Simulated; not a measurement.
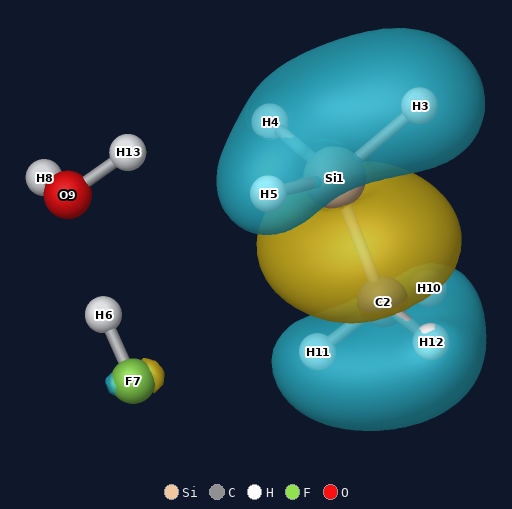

The picture shows: CH6Si···HF···H2O. The HOMO at ±0.08 Å⁻³ᐟ² (yellow and cyan are the two phases), seen at a tilt.

The reactant side of a reaction path; geometry: PBE0-D4/def2-TZVP.

The calculation used RKS PBE0-D4/def2-TZVPP.

Input file:

```
crystal:
  periodic: [false, false, false]
  atoms:
    - {symbol: Si, position_ang: [0.291450, 1.303824, -0.664957]}
    - {symbol: C, position_ang: [1.795961, 0.323988, -0.173251]}
    - {symbol: H, position_ang: [0.597393, 2.353691, -1.672773]}
    - {symbol: H, position_ang: [-0.729335, 0.407415, -1.301065]}
    - {symbol: H, position_ang: [-0.366735, 1.942507, 0.504570]}
    - {symbol: H, position_ang: [-0.973266, -1.440485, 1.428346]}
    - {symbol: F, position_ang: [-0.164445, -1.538974, 1.912756]}
    - {symbol: H, position_ang: [-2.555420, -1.971593, -0.026413]}
    - {symbol: O, position_ang: [-2.246497, -1.190176, 0.439349]}
    - {symbol: H, position_ang: [2.242459, -0.168740, -1.039540]}
    - {symbol: H, position_ang: [1.519603, -0.433965, 0.563210]}
    - {symbol: H, position_ang: [2.547981, 0.980206, 0.270703]}
    - {symbol: H, position_ang: [-1.959148, -0.567696, -0.240834]}
basis:
  gaussian: {orbitals: def2-TZVPP}
hamiltonian: {xc: pbe0, dispersion: d4}
output: {orbitals: {seedname: orbitals}}
```

Run with:

```sh
dft run in.yaml --threads 8 --pin off --events-out ev --progress --plain --max-ram 19148MiB
```

### Where does this orbital lie, and at what energy?

Its weight (Hirshfeld) is mainly on C2 (about 40 %), Si1 (about 30 %) and H3 (about 10 %). Its energy is −9.32 eV.

Run time: the PBE0-D4/def2-TZVPP run behind this (13 atoms in its input) took 1.4 s on 8 threads of Arm Neoverse V2. The host was shared with other jobs. The program was a development build.
